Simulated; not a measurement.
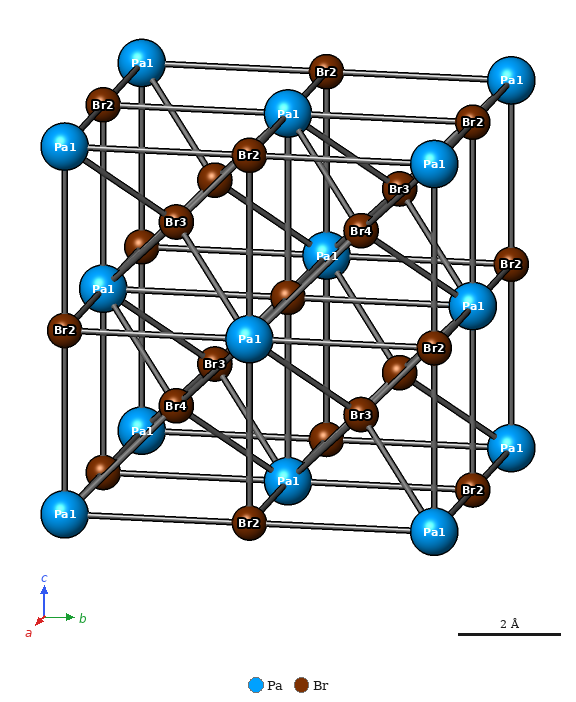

Figure 1. The structure as given in the input (ball-and-stick view of the cell 4 times as large as that of the calculation, set on its symmetry axes, seen slightly off an axis; atoms are numbered from 1 in the order of the input).

**Two runs on PaBr3**

System: PaBr3 (Fm-3m, 4 atoms in the cell).
Method of run 1: DFT PBEsol+U, scalar-relativistic, plane waves, PAW, Ueff = 3.5 eV on Pa f, spin-polarised.

The structure was built on a prototype by a generator; it need not be a known phase. Text and figures count atoms from 1; the logs count them from 0 in places.

**The input, run 1**
```yaml
crystal:
  lattice:
    - [0.0, 3.7168931266, 3.7168931266]
    - [3.7168931266, 0.0, 3.7168931266]
    - [3.7168931266, 3.7168931266, 0.0]
  atoms:
    - { symbol: Pa, position: [0.0, 0.0, 0.0], spin: 2.04 }
    - { symbol: Br, position: [0.5, 0.5, 0.5] }
    - { symbol: Br, position: [0.25, 0.25, 0.25] }
    - { symbol: Br, position: [0.75, 0.75, 0.75] }
basis:
  ecutwfc: 420
  ecutrho_ratio: 4
kpoints:
  mp_grid: { grid: [4, 4, 4] }
hamiltonian:
  xc: pbesol
  hubbard: { sites: [{ species: Pa, l: f, u_eff: 3.5 }] }
scf:
  occupations: { method: gaussian, width: 0.05 }
  lower_state_search: "off"
output:
  forces: true
  stress: true
  eigenvalues: true
  populations: true
  hubbard: { sites: [{ species: Pa, l: f }] }
magnetization:
  spin_polarized: true
checkpoint:
  read: start.run
  write: ck
  compress: false
  write_wavefunctions: false
  write_every: 100000
```

Command:
```bash
dft run input.yaml --threads 8 --pin off --max-ram 12288MiB --backend cpu --events-out ev --progress --plain --runs-dir out
```

Hardware: 8 threads of Arm Neoverse N1, 16 GiB of memory available, shared host.

**Output, shortened to warnings, some set-up lines, iterations and results (run 1)**
```
Warning: checkpoint.read: spin seed differs: saved b172825e0c20…, current 1e9b806fd728…; the loaded state replaces the seed-built initial guess (but the starting_ns of a DFT+U solve that opens without the state's occupation matrices), so the run may converge into the producing seed's basin, or, where the symmetry group that follows from this deck's starting moments and starting_ns does not hold …
Basis set: ecut = 420 eV, 1989 PW (Γ), exchange–correlation on 72×72×72 points (8 copies of the dense FFT grid, shifted against one another)
Symmetry: 16 space group operations
k-points: 13 of 64
Initial density: read from a saved state, or passed on in memory by an earlier SCF of this step, an earlier step, the calling program or the single point that the run made first
[...]
SCF iter   1: F=—  HF=-21678.998027 eV  |F-HF|=—  |Δ(HF+E_count)|=         —  Δρ=3.17e-6 (↑3.17e-6 ↓1.97e-6)  dr2=2.87e-8  dr2_m=2.02e-9  M=2.000 μB ∫|m|=2.159 μB  β_m=0.30  …
SCF iter   2: F=-21678.998027 eV  HF=-21678.998027 eV  |F-HF|=7.15e-9  |Δ(HF+E_count)|=  6.51e-10  Δρ=2.07e-6 (↑2.07e-6 ↓7.10e-7)  dr2=1.62e-9  dr2_m=1.58e-9  M=2.000 μB …
SCF 1 converged in 2 iterations: F = -21678.998027 eV  dr2 = 1.62e-9
SCF converged after 2 iterations
Magnetization: 2.0000 μB (18.0000 up, 16.0000 down)
Absolute magnetization: 2.1523 μB (∫|ρ↑−ρ↓|, with the PAW one-centre terms)
Spin contamination: 0.0042 ħ² per cell (⟨S²⟩ above its minimum at these occupations)
Per-site moments (μB) at R_I (Å): [(1.8549861593667496, 1.32780609669979), (-0.024090370803035315, 1.3278060966997898), (-0.01704868934258152, 1.32780609669979), (-0.01704868934258138, 1.3278060966997898)]
Free energy (F): -21678.998027 eV
Harris-Foulkes:  -21678.998027 eV  (|F-HF|=7.15e-9)
Internal energy: -21678.998027 eV  (E = F + TS)
E sigma→0 (E₀):  -21678.998027 eV
Fermi energy:    9.808479 eV
--- Per-component energies (eV) ---
  E_band       = -18.982767
  E_kinetic    = 644.925954
  E_local      = -958.090133  (includes V_loc(G=0)·N_el)
  E_nonlocal   = 431.106770
  E_hartree    = 252.847132
  E_xc         = -1010.577078
  E_vxc        = -480.404212  (∫ρ·V_xc dr)
  E_hubbard    = 0.379829  (on-site DFT+U / exact-exchange correction)
  E_vhub       = -3.079848  (the Hubbard potential's part of the band-sum identity)
  E_paw        = -18906.335128  (= ΣΔE_a)
  E_vpaw       = -159.135734  (= ΣTr[D̂ρ^β])
  E_aug_tail   = 0.000003  (compensation charges beyond the density's cutoff)
  E_ewald      = -2133.689949
  E_core_change = 0.434573  (= ΣΔE_core)
  E_smearing   = -0.000000  (= −TS)
  E_closure    = 0.000000  (closes the sum)
  Σ components = -21678.998027   (vs F -21678.998027, Δ=0.00e0)
--- Forces (eV/Å), atoms counted from 1 ---
  atom   1  Pa     0.00000000    -0.00000000     0.00000000
  atom   2  Br     0.00000000     0.00000000     0.00000000
  atom   3  Br     0.00000000     0.00000000    -0.00000000
  atom   4  Br     0.00000000     0.00000000     0.00000000
  max |Σ_I F_I| component: 1.26e-29 eV/Å
--- Stress (GPa, compression-positive) ---
        0.042387       0.000000       0.000000
        0.000000      -0.015787       0.000000
        0.000000       0.000000       0.042387
  P = ⅓ Tr σ = 0.0230 GPa (0.230 kbar)
Occupation matrices written to [file]
--- Löwdin populations: 4 sites ---
  site symbol       q [e]    m [muB]
     0     Pa     12.5267     2.0788
     1     Br      7.3074    -0.0274
     2     Br      7.0114    -0.0311
     3     Br      7.0114    -0.0311
  spilling = 0.004205 (of n_electrons = 34.000000)
--- Occupation matrices: 1 shell (run DFT+U table (all-electron-ortho-atomic); ε = 1.03e-2) ---
  Pa0 f_5F: site group Oh (m-3m)
  Pa0 f_5F up     Tr n = 2.0886  λ = 0.008 0.018 0.019 0.019 0.038 0.993 0.993  [yz2 0.62 (T2u 1.00) T2u(1.00) | 3× z3 0.33 (T1u 1.00) T1u(1.00) | xyz 1.00 (A2u 1.00) A2u(1.00) | 2× z(x2-y2) 0.50 (T2u 1.00) T2u(1.00)]
[...]
```

For run 2 the input was changed thus:
```diff
-    - [0.0, 3.7168931266, 3.7168931266]
-    - [3.7168931266, 0.0, 3.7168931266]
-    - [3.7168931266, 3.7168931266, 0.0]
+    - [0.0, 3.8024759519, 3.8024759519]
+    - [3.8024759519, 0.0, 3.8024759519]
+    - [3.8024759519, 3.8024759519, 0.0]
-    - { symbol: Pa, position: [0.0, 0.0, 0.0], spin: 2.04 }
+    - { symbol: Pa, position: [0.0, 0.0, 0.0], spin: 2.0 }
```

Predict how the results change.

With the same functional and potentials, run 2 lies 20.1 meV per atom higher. The gap on the mesh goes from 0.99 to 1.34 eV. The pressure goes from 0.02 to −3.35 GPa. The volume per atom goes from 25.67 to 27.49 Å³. The plane waves at Γ go from 1989 to 2109.

**Output, shortened to warnings, some set-up lines, iterations and results (run 2)**
```
Basis set: ecut = 420 eV, 2109 PW (Γ), exchange–correlation on 72×72×72 points (8 copies of the dense FFT grid, shifted against one another)
Symmetry: 16 space group operations
k-points: 13 of 64
Initial density: read from a saved state, or passed on in memory by an earlier SCF of this step, an earlier step, the calling program or the single point that the run made first
[...]
SCF iter   1: F=—  HF=-21678.917584 eV  |F-HF|=—  |Δ(HF+E_count)|=         —  Δρ=9.79e-5 (↑9.79e-5 ↓7.60e-5)  dr2=9.61e-5  dr2_m=4.31e-7  M=2.000 μB ∫|m|=2.167 μB  β_m=0.30  …
SCF iter   2: F=—  HF=-21678.917557 eV  |F-HF|=—  |Δ(HF+E_count)|=   2.66e-5  Δρ=3.66e-5 (↑3.66e-5 ↓2.78e-5)  dr2=5.49e-6  dr2_m=8.24e-8  M=2.000 μB ∫|m|=2.166 μB  β_m=0.33  …
SCF iter   3: F=—  HF=-21678.917557 eV  |F-HF|=—  |Δ(HF+E_count)|=   6.74e-7  Δρ=2.02e-5 (↑2.02e-5 ↓1.66e-5)  dr2=1.09e-6  dr2_m=3.10e-8  M=2.000 μB ∫|m|=2.166 μB  β_m=0.54  …
SCF iter   4: F=-21678.917557 eV  HF=-21678.917557 eV  |F-HF|=6.77e-9  |Δ(HF+E_count)|=   1.67e-7  Δρ=4.07e-6 (↑4.07e-6 ↓2.36e-6)  dr2=3.93e-8  dr2_m=3.55e-9  M=2.000 μB …
SCF 1 converged in 4 iterations: F = -21678.917557 eV  dr2 = 3.93e-8
SCF converged after 4 iterations
Magnetization: 2.0000 μB (18.0000 up, 16.0000 down)
Absolute magnetization: 2.1598 μB (∫|ρ↑−ρ↓|, with the PAW one-centre terms)
Spin contamination: 0.0044 ħ² per cell (⟨S²⟩ above its minimum at these occupations)
Per-site moments (μB) at R_I (Å): [(1.8803864230549332, 1.3583793182952362), (-0.024480975898733364, 1.3583793182952362), (-0.019881535181642783, 1.3583793182952362), (-0.019881535181642745, 1.3583793182952362)]
Free energy (F): -21678.917557 eV
Harris-Foulkes:  -21678.917557 eV  (|F-HF|=6.77e-9)
Internal energy: -21678.917557 eV  (E = F + TS)
E sigma→0 (E₀):  -21678.917557 eV
Fermi energy:    8.807103 eV
--- Per-component energies (eV) ---
  E_band       = -48.517163
  E_kinetic    = 640.632777
  E_local      = -1021.387992  (includes V_loc(G=0)·N_el)
  E_nonlocal   = 430.964608
  E_hartree    = 270.738296
  E_xc         = -1008.405887
  E_vxc        = -477.578531  (∫ρ·V_xc dr)
  E_hubbard    = 0.326121  (on-site DFT+U / exact-exchange correction)
  E_vhub       = -3.147598  (the Hubbard potential's part of the band-sum identity)
  E_paw        = -18906.553356  (= ΣΔE_a)
  E_vpaw       = -159.476483  (= ΣTr[D̂ρ^β])
  E_aug_tail   = 0.000011  (compensation charges beyond the density's cutoff)
  E_ewald      = -2085.666709
  E_core_change = 0.434573  (= ΣΔE_core)
  E_smearing   = -0.000000  (= −TS)
  E_closure    = -0.000000  (closes the sum)
  Σ components = -21678.917557   (vs F -21678.917557, Δ=0.00e0)
--- Forces (eV/Å), atoms counted from 1 ---
  atom   1  Pa    -0.00000000     0.00000000     0.00000000
  atom   2  Br     0.00000000     0.00000000     0.00000000
  atom   3  Br     0.00000000     0.00000000     0.00000000
  atom   4  Br     0.00000000     0.00000000    -0.00000000
  max |Σ_I F_I| component: 1.08e-29 eV/Å
--- Stress (GPa, compression-positive) ---
       -3.347127       0.000000       0.000000
        0.000000      -3.368794       0.000000
        0.000000       0.000000      -3.347127
  P = ⅓ Tr σ = -3.3543 GPa (-33.543 kbar)
Occupation matrices written to [file]
--- Löwdin populations: 4 sites ---
  site symbol       q [e]    m [muB]
     0     Pa     12.3904     2.0829
     1     Br      7.3463    -0.0278
     2     Br      7.0641    -0.0320
     3     Br      7.0641    -0.0320
  spilling = 0.003973 (of n_electrons = 34.000000)
--- Occupation matrices: 1 shell (run DFT+U table (all-electron-ortho-atomic); ε = 1.17e-2) ---
  Pa0 f_5F: site group Oh (m-3m)
  Pa0 f_5F up     Tr n = 2.0800  λ = 0.007 0.016 0.017 0.017 0.033 0.995 0.995  [4× yz2 0.25 (T1u 0.75) T1u(0.75) | xyz 1.00 (A2u 1.00) A2u(1.00) | 2× z(x2-y2) 0.50 (T2u 1.00) T2u(1.00)]
[...]
```

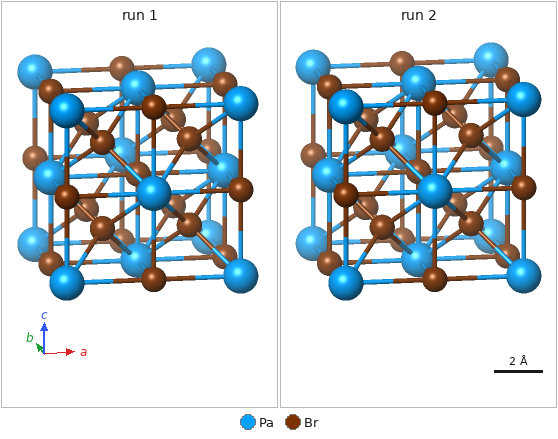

Figure 2. The two input geometries at one scale (ball-and-stick view of the cell 4 times as large as that of the calculation, set on its symmetry axes, seen slightly off an axis). The atoms keep their places relative to the cell (all moves are under 0.005 Å). The drawn cell changes as follows: a = b = c 7.434 → 7.605 Å (+2.3 %); the volume changes by +7.1 %. Among the contacts that change: Br–Pa 3.717 → 3.802 Å, Br–Pa 3.219 → 3.293 Å.

**The two runs side by side**

| quantity | run 1 | run 2 |
| --- | --- | --- |
| outcome | converged | converged |
| free energy per atom (eV) | −5419.7495 | −5419.7294 |
| gap on the mesh (eV) | 0.99 | 1.34 |
| net moment of the cell (μB) | 2.00 | 2.00 |
| absolute moment of the cell (μB) | 2.15 | 2.16 |
| pressure (GPa) | 0.02 | −3.35 |
| volume per atom (Å³) | 25.67 | 27.49 |
| largest force (eV/Å) | 0.000 | 0.000 |
| irreducible k-points | 13 | 13 |
| plane waves at Γ | 1989 | 2109 |
| wall time (shared host) | 2.7 s | 3 s |

For both runs: Warnings: the state was not tested for a lower one. Spin–orbit coupling is left out, which matters for Pa.
